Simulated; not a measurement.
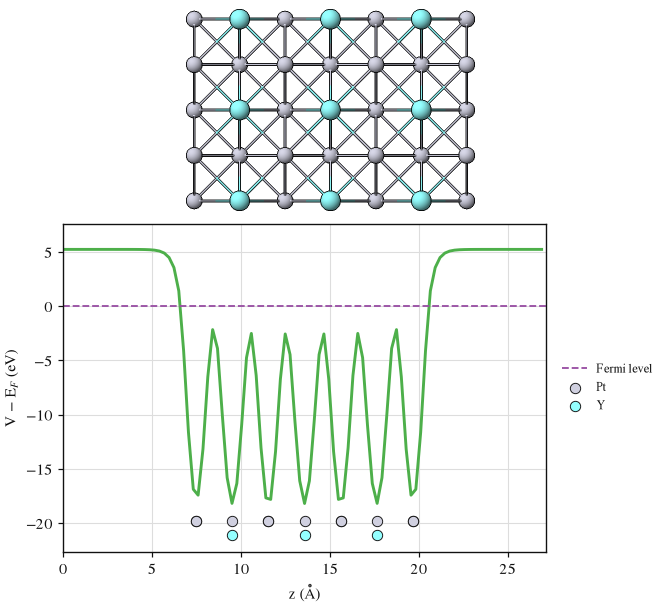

Plane-averaged electrostatic potential energy of an electron across the slab; circles at the bottom mark the heights of the atoms. The structure is drawn too.

This input was run:

```
crystal:
  lattice:
    - [4.0618730026, 0.0, 0.0]
    - [0.0, 4.0618730026, 0.0]
    - [0.0, 0.0, 27.1856190078]
  atoms:
    - { symbol: Pt, position: [0.5, 0.0, 0.2758811561] }
    - { symbol: Pt, position: [0.0, 0.5, 0.2758811561] }
    - { symbol: "Y", position: [0.0, 0.0, 0.3505874374] }
    - { symbol: Pt, position: [0.5, 0.5, 0.3505874374] }
    - { symbol: Pt, position: [0.5, 0.0, 0.4252937187] }
    - { symbol: Pt, position: [0.0, 0.5, 0.4252937187] }
    - { symbol: "Y", position: [0.0, 0.0, 0.5] }
    - { symbol: Pt, position: [0.5, 0.5, 0.5] }
    - { symbol: Pt, position: [0.5, 0.0, 0.5747062813] }
    - { symbol: Pt, position: [0.0, 0.5, 0.5747062813] }
    - { symbol: "Y", position: [0.0, 0.0, 0.6494125626] }
    - { symbol: Pt, position: [0.5, 0.5, 0.6494125626] }
    - { symbol: Pt, position: [0.5, 0.0, 0.7241188439] }
    - { symbol: Pt, position: [0.0, 0.5, 0.7241188439] }
basis:
  ecutwfc: 500
kpoints:
  mp_grid: { grid: [9, 9, 1] }
hamiltonian:
  xc: r2scan
scf:
  occupations: { method: gaussian, width: 0.1 }
output:
  forces: true
  stress: true
  eigenvalues: true
  write_density: true
  write_potential: true
  elf: true
  volumetric_format: npy
efield:
  axis: 3
  dipole_correction: true
  ramp_width: 0.04
```

Run as:
```bash
dft run input.yaml --threads 4 --pin off --max-ram 10240MiB --backend cpu --events-out ev --progress --plain --runs-dir out
```

Question: Read off the work function of each face.

Answer: The work function is 5.24 eV, the same on both faces. The two vacuum levels agree, so the slab has no net dipole along its normal.

Question: How thick are slab and vacuum?

Answer: The outermost atoms are 12.2 Å apart, which leaves 15.0 Å of vacuum in a cell 27.2 Å high.

The atoms aren't at rest in this cell (largest force 0.8 eV/Å), so the relaxed material can differ. Spin-orbit coupling is left out, which matters for Pt.

The r2SCAN single point behind this (14 atoms in its input) took 56 s on 4 threads of Intel Xeon Platinum 8259CL (Skylake/Cascade Lake), with a peak memory of 2.7 GiB. The host was shared with other jobs. The program was a development build.
